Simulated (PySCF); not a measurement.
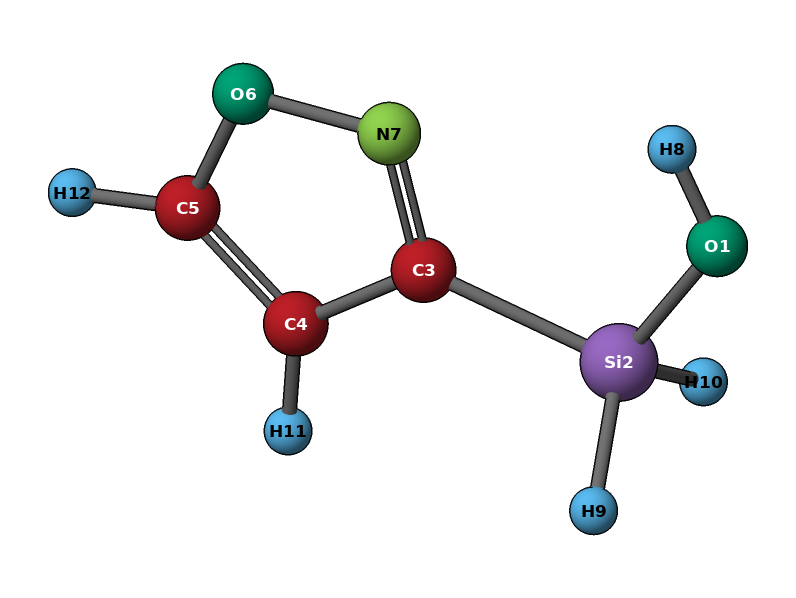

The questions are on isotropic NMR shieldings of the H atoms. Computed geometry: GFN2-xTB optimisation. No frequency run is at hand to confirm it as a minimum. Level of theory: GIAO PBE0/pcSseg-1 NMR shielding, non-relativistic, gas phase (PySCF 2.14.0).

List the isotropic NMR shieldings of the H atoms.

```tsv
atom	σ (ppm)
H8	29.41
H9	26.08
H10	26.08
H11	25.22
H12	23.00
```

The geometry is semi-empirical. Around Si such bond lengths and angles can be off by a tenth of an ångström or more and by several degrees, and values that hang on the shape move with them.

Cost: the PBE0/pcSseg-1 NMR shielding run behind this (12 atoms in its input) took 30 s on one thread of Arm Neoverse N1, with a peak memory of 0.71 GiB. The host was shared, so the time is rough.
